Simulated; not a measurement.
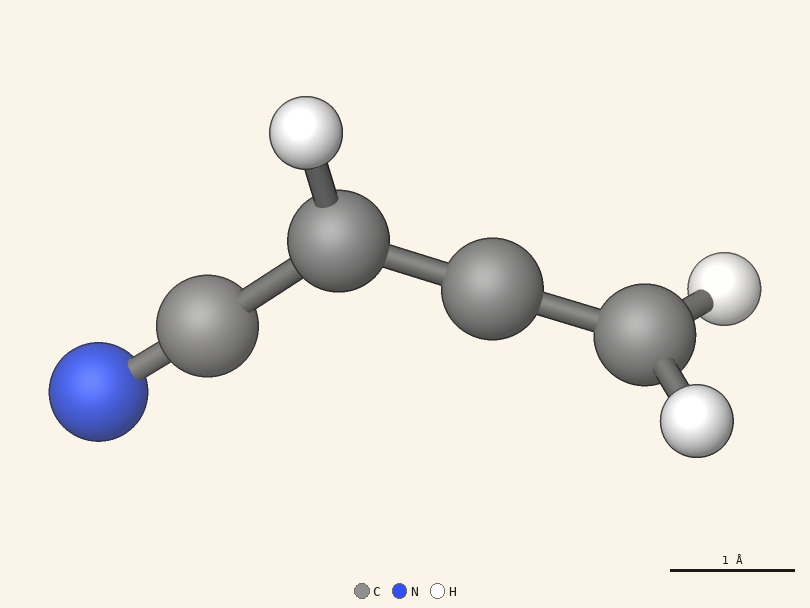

Rendered structure (ball-and-stick style). Every bond is drawn as one stick, whatever its order.

The computed structure is the end point of a PBE0-D4/def2-TZVP optimisation. No frequency run is at hand to confirm it as a minimum.

Count the atoms of each element.

Answer. C₄H₃N, 8 atoms: 4 carbon, 3 hydrogen and 1 nitrogen.

How many bonds of each kind are drawn?

Answer. 3 C–C, 3 C–H, 1 C–N. Sticks follow a distance rule.

What is the point group of this geometry?

Answer. Cs.

How many sets of symmetry-equivalent atoms are there?

Answer. 7: 1 C, 1 C, 1 C, 1 C, 1 N, 1 H, 2 H.

More results for the same structure follow; atom numbers are the same in all pictures, views and colours differ.

Charges

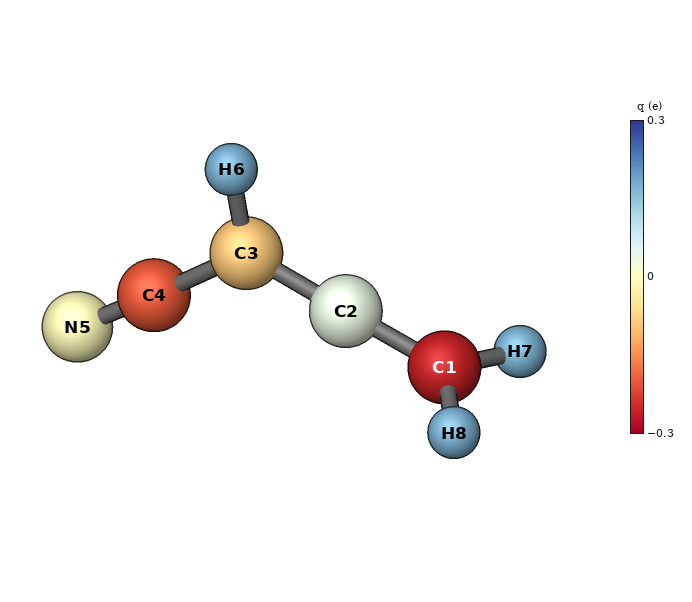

Atoms are coloured by their Mulliken charges. No frequency run is at hand to confirm it as a minimum. Method: RKS PBE0-D4/def2-TZVP.

List the Mulliken charges.

| atom | value (e) |
| --- | --- |
| C1 | −0.26 |
| C2 | 0.04 |
| C3 | −0.09 |
| C4 | −0.20 |
| N5 | −0.01 |
| H6 | 0.17 |
| H7 | 0.17 |
| H8 | 0.17 |

Electronic properties

No frequency run is at hand to confirm it as a minimum. Level of theory: RKS r2SCAN-D4/def2-TZVPP.

Give the dispersion correction at this level.

Answer. −3.4 kJ/mol.

Dipole moment

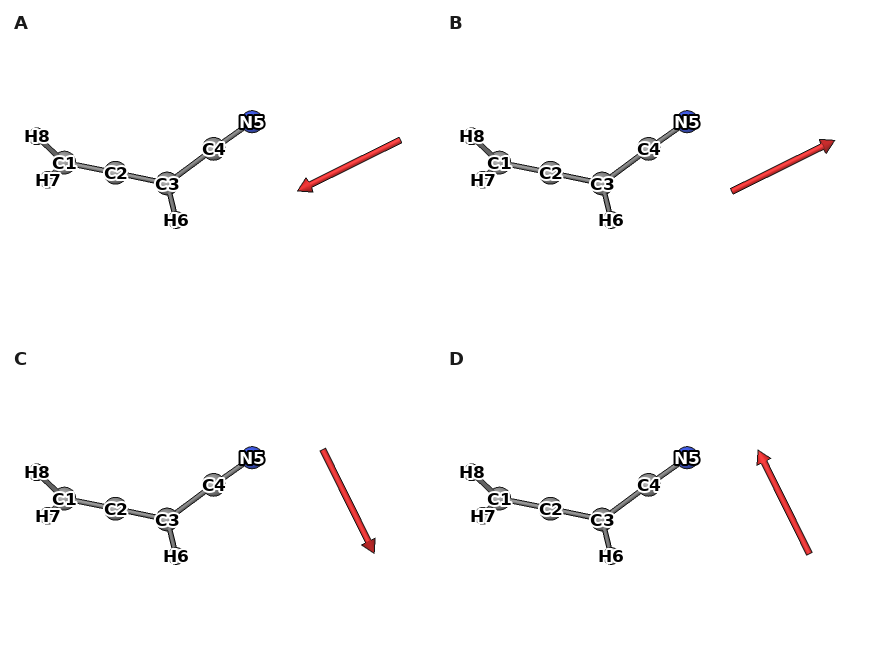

The same molecule four times, each with an arrow. No frequency run is at hand to confirm it as a minimum. Level of theory: RKS PBE0-D4/def2-TZVP.

Which arrow points along the dipole moment, from the negative to the positive end?

Answer. A. The dipole moment is 4.46 D; it points from the side of N5 to the side of H7, H8 (the outermost atoms at the two ends).

Mulliken values depend strongly on the basis set and can even reverse the polarity of a bond.

Wall-clock times with 8 atoms in the input: r2SCAN-D4/def2-TZVPP, 4.2 s; PBE0-D4/def2-TZVP, 36 s. They ran on 2 threads of Intel Xeon Platinum 8259CL. Launch command: `dft run in.yaml --threads 2 --pin off --events-out ev --progress --plain --max-ram 4352MiB`. This isn't a like-for-like benchmark. The hosts were shared, and the program was a development build.
